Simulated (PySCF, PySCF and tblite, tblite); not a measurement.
# C₃H₇BO₃Si: a path driven as rotation about a bond, and NMR exchange, part 2 of 2

PySCF and tblite. Atoms count from 0. Earlier steps stand in the parts before.

## 7. Shieldings, saddle of leg 1: PBE0/pcSseg-1

What the job is given:

```
{"job": {"kind": "nmr", "xc": "PBE0", "basis": "pcSseg-1", "pop": false}, "charge": 0, "multiplicity": 1}
O     -2.763965    -1.132087     0.067293
B     -1.930388    -0.065978     0.083497
O     -2.515231     1.181616     0.082802
C     -0.376647    -0.174432     0.008902
C      0.353204    -1.304795     0.068174
O      1.687517    -1.319682    -0.006439
C      2.264506    -0.019507    -0.171172
Si     0.814517     1.253832    -0.203981
H     -2.362643    -1.992058    -0.043080
H     -2.634627     1.632835     0.909703
H     -0.040781    -2.307737     0.193966
H      2.849257    -0.043876    -1.092531
H      2.963609     0.126047     0.654215
H      0.915206     2.188159     0.924431
H      0.776466     1.977663    -1.475779
```

The program printed:

```text
coarse grid: 13568 points
cycle   1  E = -657.7863254169  dE =  1.269e+00  |g| = 9.933e-01  |ddm| = 3.526e+00
cycle   2  E = -657.6184868847  dE =  1.678e-01  |g| = 1.386e+00  |ddm| = 1.673e+00
cycle   3  E = -657.9669045863  dE = -3.484e-01  |g| = 1.017e-01  |ddm| = 1.076e+00
cycle   4  E = -657.9688094232  dE = -1.905e-03  |g| = 4.699e-02  |ddm| = 1.323e-01
cycle   5  E = -657.9693798989  dE = -5.705e-04  |g| = 7.063e-03  |ddm| = 5.160e-02
cycle   6  E = -657.9693889291  dE = -9.030e-06  |g| = 2.876e-03  |ddm| = 6.882e-03
final grid: 127992 points
cycle   7  E = -658.0443666752  dE = -2.096e-05  |g| = 1.424e-02  |ddm| = 2.437e-02
cycle   8  E = -658.0442828761  dE =  8.380e-05  |g| = 2.519e-02  |ddm| = 2.561e-02
cycle   9  E = -658.0444036558  dE = -1.208e-04  |g| = 2.230e-03  |ddm| = 1.771e-02
cycle  10  E = -658.0444048576  dE = -1.202e-06  |g| = 3.635e-04  |ddm| = 2.229e-03
cycle  11  E = -658.0444048828  dE = -2.515e-08  |g| = 1.195e-04  |ddm| = 3.843e-04
cycle  12  E = -658.0444048856  dE = -2.862e-09  |g| = 3.690e-05  |ddm| = 1.121e-04
cycle  13  E = -658.0444048859  dE = -2.801e-10  |g| = 8.167e-06  |ddm| = 3.370e-05
converged SCF energy = -658.0444048859

GIAO shielding tensors (ppm)
atom      isotropic    diamagn.    paramagn.     s11        s22        s33       span
  0 O      197.129     385.503    -188.374     61.862    248.037    281.488    219.626
  1 B       70.798     193.157    -122.359     54.325     68.622     89.447     35.122
  2 O      254.399     388.248    -133.849    186.685    276.473    300.041    113.357
  3 C       88.995     267.532    -178.537      7.384    102.188    157.413    150.029
  4 C        7.852     253.747    -245.895   -107.616     45.078     86.094    193.710
  5 O      148.608     396.572    -247.964     22.834    199.245    223.746    200.912
  6 C      128.131     252.477    -124.346     86.722    104.140    193.532    106.810
  7 Si     384.209     881.465    -497.256    351.657    370.735    430.237     78.579
  8 H       26.993      32.505      -5.512     20.964     25.497     34.519     13.554
  9 H       29.744      31.308      -1.564     23.487     23.972     41.773     18.285
 10 H       24.559      32.740      -8.181     21.856     23.936     27.885      6.029
 11 H       27.636      29.825      -2.189     23.110     26.603     33.194     10.084
 12 H       27.647      29.937      -2.290     23.160     26.588     33.194     10.034
 13 H       26.930      29.902      -2.972     23.720     24.838     32.231      8.511
 14 H       26.896      29.477      -2.581     23.720     24.673     32.296      8.576
```

Run time: 72 s. Hardware: 1 thread of Intel Xeon at 2.50GHz, shared host; peak memory 0.83 GiB.

This run: HOMO -6.96 eV, LUMO -0.59 eV; dipole 2.25 D.

## 8. Shieldings, end: PBE0/pcSseg-1

What the job is given:

```
{"job": {"kind": "nmr", "xc": "PBE0", "basis": "pcSseg-1", "pop": false}, "charge": 0, "multiplicity": 1}
O     -2.767943    -1.230067     0.127639
B     -1.981894    -0.125942     0.154434
O     -2.646926     1.050200     0.289538
C     -0.418814    -0.169152     0.034325
C      0.321569    -1.294383     0.021279
O      1.655010    -1.300946    -0.079167
C      2.226088     0.007042    -0.177737
Si     0.774413     1.266712    -0.113417
H     -2.314032    -2.063455     0.025283
H     -2.101976     1.833214     0.317453
H     -0.065160    -2.304821     0.096663
H      2.795990     0.039866    -1.108286
H      2.937119     0.109879     0.644155
H      0.879144     2.156173     1.050450
H      0.693227     2.063237    -1.343191
```

The program printed:

```text
coarse grid: 13568 points
cycle   1  E = -657.7995151454  dE =  1.280e+00  |g| = 9.839e-01  |ddm| = 3.521e+00
cycle   2  E = -657.6340058319  dE =  1.655e-01  |g| = 1.380e+00  |ddm| = 1.676e+00
cycle   3  E = -657.9778041002  dE = -3.438e-01  |g| = 1.031e-01  |ddm| = 1.079e+00
cycle   4  E = -657.9796639097  dE = -1.860e-03  |g| = 5.016e-02  |ddm| = 1.332e-01
cycle   5  E = -657.9802781214  dE = -6.142e-04  |g| = 1.378e-02  |ddm| = 5.545e-02
cycle   6  E = -657.9803096153  dE = -3.149e-05  |g| = 7.008e-03  |ddm| = 1.642e-02
cycle   7  E = -657.9803209849  dE = -1.137e-05  |g| = 1.036e-03  |ddm| = 6.787e-03
cycle   8  E = -657.9803211876  dE = -2.027e-07  |g| = 3.956e-04  |ddm| = 1.052e-03
final grid: 127992 points
cycle   9  E = -658.0549563191  dE = -3.076e-05  |g| = 1.236e-02  |ddm| = 2.380e-02
cycle  10  E = -658.0549090590  dE =  4.726e-05  |g| = 2.022e-02  |ddm| = 2.027e-02
cycle  11  E = -658.0549839329  dE = -7.487e-05  |g| = 2.100e-03  |ddm| = 1.364e-02
cycle  12  E = -658.0549850035  dE = -1.071e-06  |g| = 3.859e-04  |ddm| = 2.169e-03
cycle  13  E = -658.0549850354  dE = -3.187e-08  |g| = 1.310e-04  |ddm| = 4.473e-04
cycle  14  E = -658.0549850391  dE = -3.723e-09  |g| = 3.594e-05  |ddm| = 1.261e-04
cycle  15  E = -658.0549850394  dE = -2.610e-10  |g| = 8.458e-06  |ddm| = 3.014e-05
converged SCF energy = -658.0549850394

GIAO shielding tensors (ppm)
atom      isotropic    diamagn.    paramagn.     s11        s22        s33       span
  0 O      226.266     384.961    -158.696    114.166    270.612    294.019    179.854
  1 B       74.590     193.729    -119.138     63.440     66.085     94.246     30.806
  2 O      201.964     385.072    -183.109    101.893    244.986    259.012    157.119
  3 C       91.358     269.384    -178.026     10.146    106.194    157.735    147.589
  4 C        8.998     253.839    -244.842   -103.599     46.615     83.977    187.576
  5 O      154.702     396.865    -242.163     31.050    210.252    222.803    191.753
  6 C      128.307     252.373    -124.066     84.953    104.782    195.187    110.234
  7 Si     386.293     882.570    -496.277    350.397    373.897    434.585     84.188
  8 H       27.768      32.592      -4.824     21.055     26.315     35.933     14.878
  9 H       28.255      32.800      -4.545     22.096     27.186     35.483     13.387
 10 H       24.693      33.021      -8.328     21.775     24.288     28.015      6.239
 11 H       27.540      29.908      -2.369     22.965     26.499     33.155     10.191
 12 H       27.538      29.914      -2.376     22.960     26.488     33.166     10.206
 13 H       26.929      30.093      -3.164     23.718     24.706     32.363      8.646
 14 H       26.957      30.008      -3.051     23.800     24.645     32.426      8.626
```

It took 72 s on 1 thread of Intel Xeon at 2.50GHz, shared host; peak memory 0.84 GiB.

In short: HOMO -7.06 eV, LUMO -0.52 eV; dipole 3.32 D.

## 9. Barriers, rates and exchange

What the job is given:

```
{"job": {"smiles": "OB(O)C1=COC[SiH2]1", "charge": 0, "mult": 1, "motion": "rotation", "what": "boronate", "atoms": [1, 2], "drives": [{"terms": [["t", [0, 1, 2, 9], 0.5], ["t", [3, 1, 2, 9], 0.5]], "by": 180, "n": 12}], "study": "path", "level": {"kind": "nmr", "xc": "PBE0", "basis": "pcSseg-1"}, "fields": [400, 500, 900], "first": 1, "seed": 530, "kind": "path"}, "charge": 0, "multiplicity": 1}
O     -2.758671    -1.017490     0.283672
B     -1.865379     0.011561     0.177113
O     -2.359105     1.273938     0.198751
C     -0.327953    -0.139675     0.032665
C      0.363510    -1.292756    -0.010348
O      1.694258    -1.342189    -0.137589
C      2.306631    -0.050483    -0.221392
Si     0.897306     1.266879    -0.113690
H     -2.390924    -1.897950     0.267403
H     -3.312538     1.308347     0.288463
H     -0.058596    -2.290140     0.050642
H      2.866358    -0.022922    -1.158114
H      3.031551     0.011688     0.592298
H      1.068338     2.118902     1.066398
H      0.840801     2.070278    -1.338184
```

The program printed:

```text
stationary points (kcal/mol above the start)
  n  kind          group   xTB      DFT    lowest mode
  0  minimum      Cs       0.00     0.00      37.1
  1  saddle       C1      11.54    10.81    -600.0
  2  minimum      C1       4.73     4.10      16.2

GFN2-xTB energies: T/K, barrier G, reaction G (kcal/mol), k forward, k back (1/s)
 150.00    10.38     4.54    0.00466   9.52e+03
 200.00    10.39     4.50       37.2   1.55e+06
 250.00    10.40     4.46   8.49e+03   3.39e+07
 298.15    10.41     4.42    2.9e+05   2.53e+08
 350.00    10.43     4.38   4.45e+06    1.2e+09
 400.00    10.46     4.33    3.2e+07   3.71e+09
 500.00    10.54     4.23   5.17e+08   1.82e+10

PBE0/pcSseg-1 + D3(BJ) energies: T/K, barrier G, reaction G (kcal/mol), k forward, k back (1/s)
 150.00     9.66     3.91     0.0534   1.31e+04
 200.00     9.66     3.87        231   1.96e+06
 250.00     9.67     3.83   3.67e+04    4.1e+07
 298.15     9.68     3.79   9.89e+05   2.97e+08
 350.00     9.71     3.74   1.27e+07   1.38e+09
 400.00     9.74     3.69      8e+07   4.18e+09
 500.00     9.81     3.59   1.07e+09      2e+10
```

Barriers by level (kcal/mol; entropies in cal/(mol K)). Zero-point and thermal terms come from xTB in every row. ΔG‡ leaves symmetry out; the rate counts equivalent paths (a factor of 2); effective ΔG‡, where given, is the barrier that would give that rate by Eyring's equation alone:

```
                 level    ΔE‡  with zero-point    ΔH‡   ΔS‡  ΔG‡ (298 K)  ΔE of reaction  k at 298 K (1/s)  effective ΔG‡
              GFN2-xTB  11.54            10.39  10.31  -0.3        10.41            4.73           2.9e+05          10.00
PBE0/pcSseg-1 + D3(BJ)  10.82             9.66   9.58  -0.3         9.68            4.10           9.9e+05           9.27
```

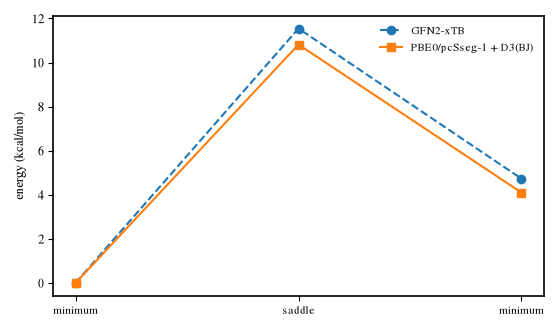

The xTB stationary points, at both levels.

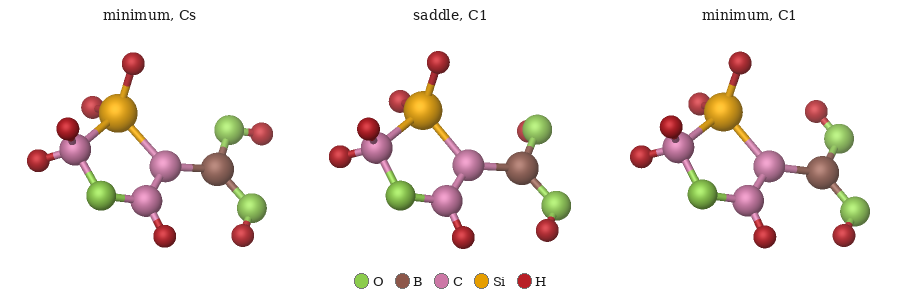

The stationary points in order.

Sites that the driver pairs across this motion, and where their lines would merge (no couplings; faster rotations or exchange between molecules can average them sooner):

```
nucleus                  sites: shielding (ppm)  proton frequency (MHz)  spread (Hz)  coalescence (K)  lines at 298 K
    17O              O2: 218.9; O2 (end): 202.0                     900         2073        not given               –
   29Si            Si7: 383.2; Si7 (end): 386.3                     900          546        not given               –
    17O              O0: 230.5; O0 (end): 226.3                     900          523        not given               –
     1H              H9: 27.80; H9 (end): 28.25                     900          414        not given               –
    17O              O5: 152.5; O5 (end): 154.7                     900          265        not given               –
    13C                C3: 92.5; C3 (end): 91.4                     900          263        not given               –
    11B                B1: 74.1; B1 (end): 74.6                     900          137        not given               –
     1H  H11, H12: 27.65; H11, H12 (end): 27.54                     900           99        not given               –
```

A dash: the driver gave no coalescence for this row (it judged the minor form too scarce).

Rows that set an atom against itself at the end compare its shielding in the two forms.

Lines of quadrupolar nuclei are broad, so their coalescence could hardly be seen.

## 10. Results

This closing draws on all 2 parts.

```
                        quantity                              value
barrier (PBE0/pcSseg-1 + D3(BJ))  ΔE‡ 10.8, ΔG‡(298 K) 9.7 kcal/mol
              barrier (GFN2-xTB)                  ΔE‡ 11.5 kcal/mol
                   rate at 298 K                        9.9e+05 s⁻¹
                 end of the path        4.1 kcal/mol from the start
```

What this shows: The barrier is 10.8 kcal/mol at the DFT level (xTB: 11.5); with thermal terms and the count of paths the DFT value gives a rate of 9.9e+05 s⁻¹ at 298 K. An error of 1.4 kcal/mol changes that rate tenfold.
